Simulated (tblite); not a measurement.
# Energy and gradient calculation of BSiNH6O

The run: energy and gradient calculation of BSiNH6O, multiplicity 3, SMILES OBN[SiH3]. Method and program: GFN1-xTB, U-SCC (tblite 0.8.0).

The geometry is that of the parent species in another charge or spin state. The geometry comes from this level: GFN2-xTB.

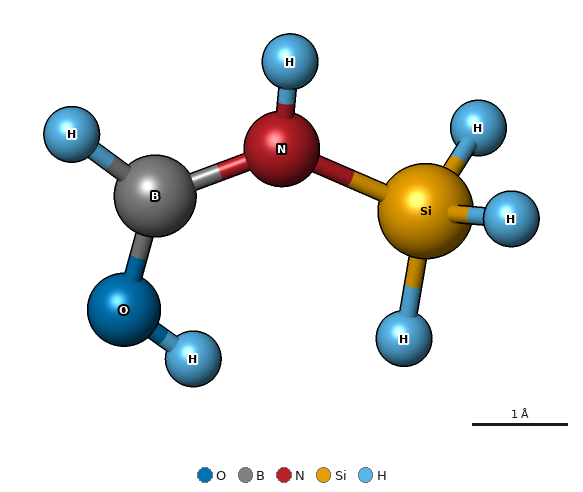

*The structure (ball-and-stick view, seen at a tilt).*

Bond lengths as drawn: B–H 1.17 Å, B–N 1.42 Å, B–O 1.34 Å, H–N 1.01 Å, H–O 0.96 Å, H–Si 1.47 Å and N–Si 1.73 Å.

## Key numbers

- outcome: converged
- total energy: −14.252626 hartree
- largest force: 3.535 eV/Å
- dipole moment: 2.51 D
- hardware: 1 thread of Intel Xeon @ 2.50GHz (Skylake/Cascade Lake), 189 GiB of memory available, shared host
- wall time: 1.7 s
- peak memory: 0.091 GiB

## Input file (run.py)
```python
"""GFN1-xTB energy and gradient with ASE"""
import json
import numpy as np
from ase.io import read
from tblite.ase import TBLite
from ase.units import Debye

system = read("molecule.xyz")
start = system.get_positions()

system.calc = TBLite(
    method="GFN1-xTB",
    multiplicity=3,
    accuracy=0.1,
    spin_polarization=1.0,
)
print(f"Potential energy: {system.get_potential_energy():.6f} eV")
print(f"Dipole: {np.linalg.norm(system.get_dipole_moment()) / Debye:.4f} D")
print("Charges:", np.round(system.get_charges(), 4))
print("Forces (eV/angstrom):")
for a, F in zip(system, system.get_forces()):
    print(f"{a.symbol:<2} {F[0]:11.6f} {F[1]:11.6f} {F[2]:11.6f}")
json.dump(dict(energy=system.get_potential_energy(), forces=system.get_forces().tolist(), dipole=system.get_dipole_moment().tolist(), charges=system.get_charges().tolist(),
               symbols=system.get_chemical_symbols(), start=start.tolist(), final=system.positions.tolist()), open("results.json", "w"))
```

## File molecule.xyz
```
10

O     -1.196930     1.579040    -0.629460
B      0.074920     1.221970    -0.852680
N      0.674870     0.063250    -0.286040
Si     0.075410    -1.176420     0.766710
H     -1.693690     0.998380    -0.051700
H      0.700310     1.920040    -1.557460
H      1.639020    -0.072730    -0.549130
H      0.146040    -2.463590     0.067030
H     -1.318210    -0.875050     1.112940
H      0.898270    -1.194880     1.979770
```

Command:
```bash
python run.py
```

## Log
```
------------------------------------------------------------
  cycle        total energy    energy error   density error
------------------------------------------------------------
      1     -14.13089607542  -1.4263989E+01   4.3034923E-01
      2     -14.12215550116   8.7405743E-03   2.4600258E-01
      3     -13.91986455246   2.0229095E-01   2.7815095E-01
      4     -14.11603162440  -1.9616707E-01   1.8903410E-01
      5     -14.14318589555  -2.7154271E-02   1.5603995E-01
      6     -14.07761782301   6.5568073E-02   1.8265063E-01
      7     -14.23334248805  -1.5572467E-01   1.3014601E-01
      8     -14.23404952134  -7.0703329E-04   1.2523780E-01
      9     -14.23382209971   2.2742163E-04   1.2636628E-01
     10     -14.24046635952  -6.6442598E-03   6.6983925E-02
     11     -14.25183610191  -1.1369742E-02   2.3309835E-02
     12     -14.25181832692   1.7774989E-05   2.6448010E-02
     13     -14.25251406221  -6.9573529E-04   7.5230020E-03
     14     -14.25261007421  -9.6012002E-05   3.1031180E-03
     15     -14.25261668689  -6.6126798E-06   2.5554295E-03
     16     -14.25260305473   1.3632163E-05   2.8050774E-03
     17     -14.25262450405  -2.1449324E-05   8.7289474E-04
     18     -14.25262572441  -1.2203562E-06   1.5860554E-04
     19     -14.25262575071  -2.6305289E-08   9.9940505E-05
     20     -14.25262576697  -1.6252741E-08   7.2225062E-05
     21     -14.25262577994  -1.2975606E-08   4.6891878E-06
     22     -14.25262577988   6.1238126E-11   9.2969538E-06
     23     -14.25262577997  -9.2304830E-11   1.4727828E-06
------------------------------------------------------------

 total:                                   0.040 sec
Potential energy: -387.833702 eV
Dipole: 2.5066 D
Charges: [-0.5303  0.4346 -0.2826  0.0497  0.3219 -0.0999  0.1783  0.0087 -0.0858
  0.0055]
Forces (eV/angstrom):
O    -0.578048    0.290721   -0.010589
B     0.089039    2.063281   -1.340990
N     1.052923   -0.362759   -0.030186
Si   -1.419423   -2.476540    2.085104
H    -0.389907   -0.415546    0.428654
H     0.232956    0.211482   -0.301691
H     0.338712    0.002342   -0.113540
H     0.272802    0.307404    0.044509
H     0.227007    0.329069   -0.332389
H     0.173938    0.050545   -0.428882
```

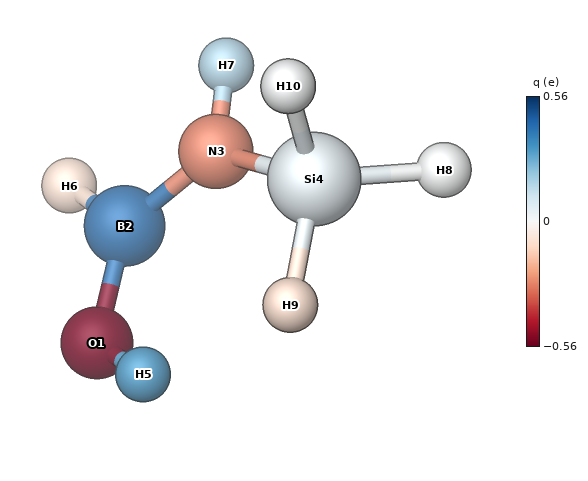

*Mulliken charges, as the colour of each atom (ball-and-stick view, seen at a tilt; atoms are numbered from 1 in the order of the input).*

By element: O −0.53, B +0.43, N −0.28, Si +0.05 and H −0.10 to +0.32 e.
